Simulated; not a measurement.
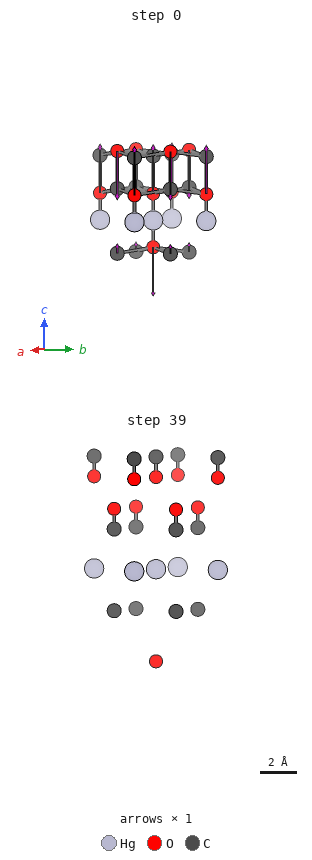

The structure of solid HgC2O2 (a generated structure, set up in I4/mmm) before (top) and after (bottom) a relaxation, at one scale. The purple arrows give the displacements (the part carried along by the change of the cell is left out), at their true length.

The picture is a ball-and-stick view of the atoms within 4.2 Å of the atom that moves most (axes of the conventional cell (2 times the calculation's cell)), seen from a free direction. Lengths and directions refer to the drawn axes.

The start is a swapped structure.

Computed with DFT, PAW plane waves, r2SCAN. Settings: plane-wave cutoff 500 eV; k-point mesh 7 × 7 × 7; occupations fermi dirac; smearing width 0.1 eV; no spin polarisation; cell and atoms relaxed; at most 40 steps.

Q: What changed between the two?

A: The relaxation stopped without meeting its thresholds, so the last structure isn't shown to be converged. The largest moves relative to the cell, 2.77 Å, are those of O atoms. By element the largest moves are O 2.77 Å, C 0.58 Å. Hg stays in place. The volume changes by +114.6 %, with a = b 3.137 → 3.653 Å (+16.4 %), c 10.791 → 17.077 Å (+58.3 %). Near-neighbour distances that change, for instance: Hg–O 1.497 → 5.135 Å, C–O 2.239 → 3.853 Å, C–O 2.097 → 1.127 Å. Bonds break: Hg–O (1.50 → 5.14 Å). The space group stays I4/mmm (No. 139). After 34 accepted moves (39 points after the start) the energy has fallen by 5285 meV per atom. The largest force component goes from 37 to 0.19 eV/Å. The pressure goes from 118.25 to 0.38 GPa. The line search rejected the trial steps at points 5, 34 of the run. The SCF was repeated 3 times at an unchanged geometry on a basis and grid sized afresh for the cell, which shifted the energy by 34.9 meV per atom at most.

Run time: the run behind this (5 atoms in its input) lasted 5 min of wall time on 2 threads of Arm Neoverse V1. Launch command: `dft run input.yaml --threads 2 --pin off --max-ram 3584MiB --backend cpu --events-out ev --progress --plain --runs-dir out`. The host was shared, and the program was a development build.
